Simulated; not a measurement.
WSe₂: single-point calculation

WSe₂ (Fm-3m, 3 atoms in the cell), computed with DFT, LDA, plane waves, PAW, no spin polarisation.

The structure was built on a prototype by a generator. The geometry comes from this level: r2SCAN. It belongs to a series of runs on one base structure; here: drawn settings. Figures and captions count atoms from 1; the log counts them from 0 in places.

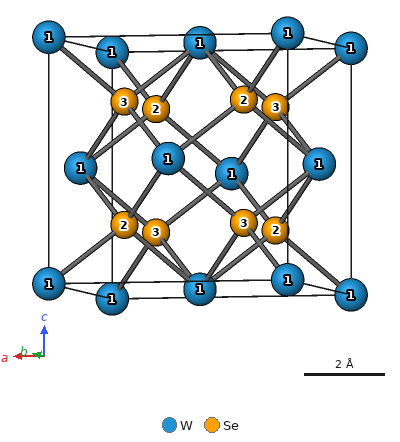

Fig. 1: The structure as given in the input (ball-and-stick view of the cell 4 times as large as that of the calculation, set on its symmetry axes, seen at an oblique angle; atoms are numbered from 1 in the order of the input). An atom can appear more than once, as a periodic image. Near neighbours in the periodic cell (some may lie outside the picture): W has 8 Se at 2.68 Å; Se has 4 W at 2.68 Å.

## Summary

```csv
quantity,value
outcome,converged
space group (tolerance 0.01 Å),Fm-3m (225)
electrons treated,46
free energy,−20895.8305 eV
Fermi energy,13.337 eV
band gap,none (metallic)
hardware,"4 threads of Arm Neoverse V1, 24 GiB of memory available, shared host"
wall time,7.9 s (CPU time 29 s)
peak memory,0.44 GiB
```

## Remarks

Settings chosen away from the usual ones: drawn settings. The program warns: the optical spectrum is taken on partly filled bands. Spin–orbit coupling is left out, which matters for W.

## The input
```yaml
crystal:
  lattice:
    - [0.0, 3.0924832564, 3.0924832564]
    - [3.0924832564, 0.0, 3.0924832564]
    - [3.0924832564, 3.0924832564, 0.0]
  atoms:
    - { symbol: W, position: [0.0, 0.0, 0.0] }
    - { symbol: Se, position: [0.25, 0.25, 0.25] }
    - { symbol: Se, position: [0.75, 0.75, 0.75] }
kpoints:
  mp_grid: { grid: [6, 6, 6] }
hamiltonian:
  xc: lda
scf:
  occupations: { method: fermi_dirac, width: 0.02 }
output:
  optics:
    e_range: [2, 30]
    de: 0.05
    sigma: 0.05
    scissors: 0
    scheme: fermi_dirac
    drude_damping: 0.2
    bands: auto
    kdotp_interpolation: "off"
```

Run as:
```bash
dft run input.yaml --threads 4 --pin off --max-ram 3686MiB --backend cpu --events-out ev --progress --plain --runs-dir out
```

## The program's output
```
Engine: dft, aarch64-unknown-linux-gnu
Pseudopotentials: kind: paw
Pseudopotential: W, paw, valence charge 14, recommended cutoff 420 eV (normal), W.paw
Pseudopotential: Se, paw, valence charge 16, recommended cutoff 420 eV (normal), Se.paw
Functional definition: SPW92
  exchange = slater_x
  correlation = pw_c
Crystal: 3 atoms, lattice volume = 59.150 Å³
Basis set: ecut = 420 eV, 1139 PW (Γ)
Bands: 28, of which v1, the nominal top of the filled ones, is band 23 counted from 1 (22 counted from 0)
Symmetry: 48 space group operations
Space group: Fm-3m (ITA 225), of the structure as read, at distance tolerance 3.9e-5 Å
k-points: 16 of 216
Non-local potential: W, projectors of the file, l = 0: 3, l = 1: 2, l = 2: 2, l = 3: 1
Non-local potential: Se, projectors of the file, l = 0: 2, l = 1: 2, l = 2: 3, l = 3: 1
PAW form: soft (Blöchl's): semilocal exchange-correlation on the pseudo side does not see the compensation charge
PAW frozen core: W, regenerated for the run's functional, and the local potential with it (the file was generated under x = pbe(κ = 0.804, μ = 0.2195149727645171), c = pbe(β = 0.06672455060314922))
PAW frozen core: Se, regenerated for the run's functional, and the local potential with it (the file was generated under x = pbe(κ = 0.804, μ = 0.2195149727645171), c = pbe(β = 0.06672455060314922))
PAW one-centre angular grid: W, 590 points (default); XC on 64 Gauss nodes
PAW one-centre angular grid: Se, 590 points (default); XC on 64 Gauss nodes
Initial density: superposition of atomic densities (neutral atoms: chi_scale 0, normalization atom), corrected by the library's trained network
Initial wavefunctions: pseudopotential atomic-orbital guess
Functional: x = slater, c = lda
SCF iter   1: F=—  HF=-20895.840517 eV  |F-HF|=—  |Δ(HF+E_count)|=         —  Δρ=9.99e-3  dr2=5.20e-2  ethr=1.77e-3  ⟨swp⟩=5.9  Hψ=1872  notcnv=0
preconditioner: auto → LDOS  [metal: Δε(μ)=0.020 eV  Ē_g=8.409 eV  σ=0.020 eV  W_gap=0.23  n_scr=14 (ndim 8)  ℏωp=20.5 eV  f_vac=0.054  D(μ)=6.69/eV (n_scr^D=88)  β→1.0]
SCF iter   2: F=—  HF=-20895.831411 eV  |F-HF|=—  |Δ(HF+E_count)|=   9.11e-3  Δρ=3.33e-3  dr2=6.84e-3  ethr=1.13e-4  ⟨swp⟩=2.7  Hψ=791  notcnv=0  defer=3
SCF iter   3: F=—  HF=-20895.831053 eV  |F-HF|=—  |Δ(HF+E_count)|=   3.58e-4  Δρ=1.64e-3  dr2=2.44e-3  ethr=1.49e-5  ⟨swp⟩=2.4  Hψ=809  notcnv=0  defer=3
SCF iter   4: F=—  HF=-20895.830640 eV  |F-HF|=—  |Δ(HF+E_count)|=   4.12e-4  Δρ=4.56e-4  dr2=8.72e-5  ethr=5.31e-6  ⟨swp⟩=2.0  Hψ=873  notcnv=0  defer=3
SCF iter   5: F=—  HF=-20895.830557 eV  |F-HF|=—  |Δ(HF+E_count)|=   8.36e-5  Δρ=2.08e-4  dr2=4.93e-5  ethr=1.90e-7  ⟨swp⟩=2.0  Hψ=798  notcnv=0  defer=3
SCF iter   6: F=—  HF=-20895.830547 eV  |F-HF|=—  |Δ(HF+E_count)|=   9.60e-6  Δρ=5.21e-5  dr2=2.90e-6  ethr=1.07e-7  ⟨swp⟩=2.6  Hψ=813  notcnv=0  defer=3
SCF iter   7: F=—  HF=-20895.830549 eV  |F-HF|=—  |Δ(HF+E_count)|=   1.52e-6  Δρ=4.87e-6  dr2=1.57e-8  ethr=6.30e-9  ⟨swp⟩=2.6  Hψ=690  notcnv=0  defer=3
SCF iter   8: F=—  HF=-20895.830549 eV  |F-HF|=—  |Δ(HF+E_count)|=  1.53e-10  Δρ=1.11e-6  dr2=1.13e-9  ethr=3.40e-11  ⟨swp⟩=2.1  Hψ=770  notcnv=0  defer=3
SCF iter   9: F=—  HF=-20895.830549 eV  |F-HF|=—  |Δ(HF+E_count)|=  1.53e-10  Δρ=1.82e-7  dr2=1.06e-11  ethr=2.45e-12  ⟨swp⟩=3.0  Hψ=818  notcnv=0  defer=3
SCF iter  10: F=-20895.830549 eV  HF=-20895.830549 eV  |F-HF|=3.64e-12  |Δ(HF+E_count)|=  3.64e-12  Δρ=1.51e-8  dr2=6.55e-14  ethr=1.00e-12  ⟨swp⟩=2.9  Hψ=923  notcnv=0
SCF 1 converged in 10 iterations: F = -20895.830549 eV  dr2 = 6.55e-14
  greatest PAW one-centre occupation: 1.000 electrons in one spin orbital (limit 2), on the W atom at site 0 (counted from 0), in its partial waves of l = 0
```

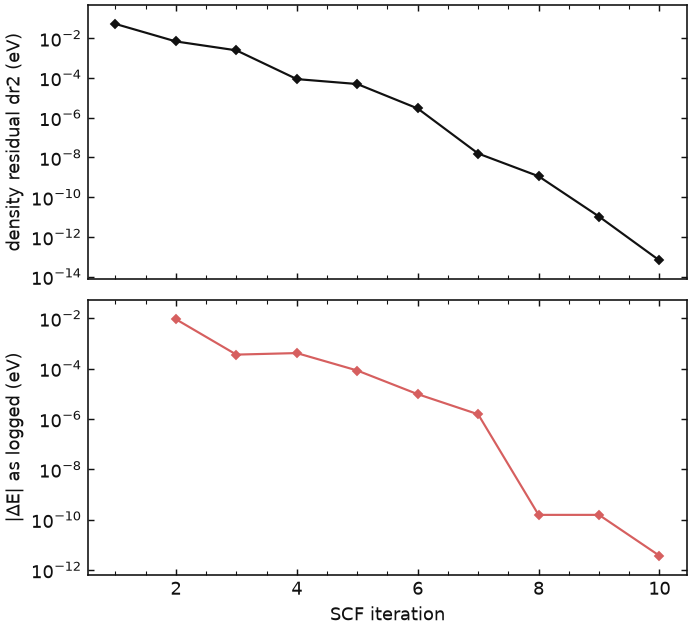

Fig. 2: Convergence of the self-consistent field: density residual dr2 and size of the energy change against the SCF iteration. The residual falls at every step.

```
NSCF: frozen V_eff on 16 k-points
SCF converged after 10 iterations
Free energy (F): -20895.830549 eV
Harris-Foulkes:  -20895.830549 eV  (|F-HF|=3.64e-12)
Internal energy: -20895.823015 eV  (E = F + TS)
E sigma→0 (E₀):  -20895.826782 eV
Entropy (-TS):   -0.007534 eV (-2.511 meV/atom)
Fermi energy:    13.336664 eV
--- Per-component energies (eV) ---
  E_band       = -828.508933
  E_kinetic    = 689.198049
  E_local      = -5231.706088  (includes V_loc(G=0)·N_el)
  E_nonlocal   = -1168.258602
  E_hartree    = 2512.071691
  E_xc         = -471.935597
  E_vxc        = -435.640178  (∫ρ·V_xc dr)
  E_paw        = -11965.267508  (= ΣΔE_a)
  E_vpaw       = 293.755769  (= ΣTr[D̂ρ^β])
  E_aug_tail   = -0.001258  (compensation charges beyond the density's cutoff)
  E_ewald      = -5264.641580
  E_core_change = 4.717877  (= ΣΔE_core)
  E_smearing   = -0.007534  (= −TS)
  E_closure    = -0.000000  (closes the sum)
  Σ components = -20895.830549   (vs F -20895.830549, Δ=0.00e0)
--- Band table (eV; the first three rows and the last of 16) ---
  k-point 0: bands = ["-60.7506", "-34.8751", "-34.8751", "-34.8739", "-34.8739", "-34.8739", "-34.8686", "-34.8686", "-34.8686", "-34.8613", "-34.8613", "-24.9630", "-24.9630", "-24.9630", "-2.2795", "1.9240", "7.5743", "7.5743", "7.5743", "12.5135", "12.5135", "12.9494", "12.9494", "12.9494", "17.3618", "17.7120", "17.7120", "17.7120"]
  k-point 1: bands = ["-60.7506", "-34.8742", "-34.8742", "-34.8735", "-34.8735", "-34.8733", "-34.8689", "-34.8689", "-34.8689", "-34.8623", "-34.8623", "-24.9676", "-24.9638", "-24.9638", "-2.0214", "1.4734", "7.7635", "7.7635", "8.2976", "11.5102", "11.5102", "11.6834", "13.6620", "13.6620", "15.6428", "16.9527", "16.9527", "18.3749"]
  k-point 2: bands = ["-60.7505", "-34.8725", "-34.8725", "-34.8719", "-34.8716", "-34.8716", "-34.8697", "-34.8697", "-34.8697", "-34.8648", "-34.8648", "-24.9767", "-24.9652", "-24.9652", "-1.3359", "0.5936", "8.2066", "8.2066", "9.4322", "10.0301", "10.6910", "10.6910", "13.3545", "13.3545", "14.7556", "17.2198", "17.2198", "19.2305"]
  k-point 15: bands = ["-60.7504", "-34.8733", "-34.8727", "-34.8716", "-34.8711", "-34.8711", "-34.8708", "-34.8701", "-34.8689", "-34.8655", "-34.8631", "-24.9787", "-24.9727", "-24.9697", "-0.3262", "0.0613", "6.1501", "7.4610", "8.9909", "10.4018", "11.1029", "12.9107", "13.5894", "14.3474", "15.0294", "15.7847", "17.5049", "18.4945"]
```

## File optics_head.txt
```
# E[eV]	eps2_interband_xx	eps2_interband_yy	eps2_interband_zz	eps2_interband_xy	eps2_interband_xz	eps2_interband_yz	eps1_interband_xx	eps1_interband_yy	eps1_interband_zz	eps1_interband_xy	eps1_interband_xz	eps1_interband_yz	eps2_xx	eps2_yy	eps2_zz	eps2_xy	eps2_xz	eps2_yz	eps1_xx	eps1_yy	eps1_zz	eps1
# format = dft-optics/6
# intraband_term = drude
# n_periodic_directions = 3
# eps1_interband_at_0(xx yy zz xy xz yz) = 87.575903 87.575903 87.575903 -0.000000 -0.000000 -0.000000
# eps1_interband_at_0_completed(xx yy zz) = 87.595314 87.595314 87.595314
# k_sum = mesh_points (output.optics.kdotp_interpolation: off)
# f_sum_interband_n_eff(xx yy zz) = 27.467656 27.467656 27.467656
# f_sum_interband_n_eff_momentum_only(xx yy zz) = 21.145739 21.145739 21.145739
# fermi_ev = 13.336664
# fermi_mp_grid = 6 6 6
# fermi_mp_shift = 0 0 0
# occupation_method = fermi_dirac
# smearing_width_ev = 2e-2
# intraband_participation_number = 21.687936 of 216 mesh points
# intraband_mesh_spread = 3.677016
# drude_damping_ev = 2e-1
# drude_plasma_energy_squared_ev2(xx yy zz xy xz yz) = 25.467828 25.467828 25.467828 -0.000000 -0.000000 0.000000
# drude_plasma_energy_ev(xx yy zz) = 5.046566 5.046566 5.046566
# intraband_mesh_error_estimate(xx yy zz lowest highest) = -0.106580 -0.106580 -0.106580 -0.106580 -0.106580
# f_sum_intraband_n_eff(xx yy zz) = 1.092520 1.092520 1.092520
# unresolved_interband_energy_squared_ev2(xx yy zz xy xz yz) = 7.283320 7.283320 7.283320 -0.000000 0.000000 0.000000
# f_sum_unresolved_interband_n_eff(xx yy zz) = 0.312440 0.312440 0.312440
# f_sum_n_eff(xx yy zz) = 28.872616 28.872616 28.872616 of n_electrons = 46.000000
# loss_f_sum_n_eff(xx yy zz) = 28.871238 28.871238 28.871238
# perfect_screening_sum(xx yy zz) = 0.999999 0.999999 0.999999
# perfect_screening_sum_on_rows(xx yy zz) = 1.000037 1.000037 1.000037
# perfect_screening_limit(xx yy zz) = 1.000000 1.000000 1.000000
# the maxima of the summed bands' own loss function (the loss_summed_bands columns) are measured between the rows too: peak_sampling_summed_bands says what part of their heights the rows count for, and missed_extrema_summed_bands lists those of which they count for under four fifths, the half width
# peak_sampling_summed_bands_xx(least_part_sampled least_sampled_at_ev n_extrema n_missed) = 9.473549e-1 4.533987102122025 77 0
# peak_sampling_summed_bands_yy(least_part_sampled least_sampled_at_ev n_extrema n_missed) = 9.473549e-1 4.533987102122024 77 0
# peak_sampling_summed_bands_zz(least_part_sampled least_sampled_at_ev n_extrema n_missed) = 9.473549e-1 4.533987102122024 77 0
# peak_sampling_completed and missed_extrema_completed say the same of the loss function that is bounded in the bands left out (the loss_completed columns), of its maxima between two points that are bounded alone
# peak_sampling_completed_xx(least_part_sampled least_sampled_at_ev n_extrema n_missed) = 9.452617e-1 4.533632168751184 77 0
# peak_sampling_completed_yy(least_part_sampled least_sampled_at_ev n_extrema n_missed) = 9.452617e-1 4.533632168751183 77 0
# peak_sampling_completed_zz(least_part_sampled least_sampled_at_ev n_extrema n_missed) = 9.452617e-1 4.533632168751183 77 0
# n_bands = 96
# n_bands_set_by = photon_energy
# the loss_summed_bands columns' heights are not shown to be converged in n_bands (drawn for output.optics.bands)
# valid_up_to_ev = 54.740245
# evaluated_top_ev = 133.400000
# all_electron_strengths = true
# band_completion = completed
# the eps1, eps2 and loss_summed_bands columns, and eps_inf_summed_bands or eps1_interband_at_0, are the summed bands' own on every row. eps_inf is eps_inf_completed where that is given along all three axes. loss_summed_bands is the loss function of that eps1 and eps2 (beside carriers the total's).
# response = whole
# tolerance = 0.01
# method = lanczos_chains
# lanczos_steps = 4
# chains_run = together
# ended_by = wanted_rows_settled
# boundable_up_to_ev = 54.449182
# wanted_up_to_ev = 42.735833
# the run works to bound the rows up to wanted_up_to_ev and no higher ones, so that a peak of the completed columns over that energy may read nan with no warning: a higher spectra_wanted_up_to under output.optics.bands (a deck at auto types it in the place of auto) has the run work for it too
# bound_at_0(xx yy zz) = bounded bounded bounded
# rows_by_bound_xx(bounded bounds_too_wide limited_by_band_error limited_by_mesh_spread above_boundable_range not_finite) = 561 0 0 0 0 0
# rows_by_bound_yy(bounded bounds_too_wide limited_by_band_error limited_by_mesh_spread above_boundable_range not_finite) = 561 0 0 0 0 0
# rows_by_bound_zz(bounded bounds_too_wide limited_by_band_error limited_by_mesh_spread above_boundable_range not_finite) = 561 0 0 0 0 0
# bounded_ranges_ev_xx = 2.000000-30.000000
# bounded_ranges_ev_yy = 2.000000-30.000000
# bounded_ranges_ev_zz = 2.000000-30.000000
```
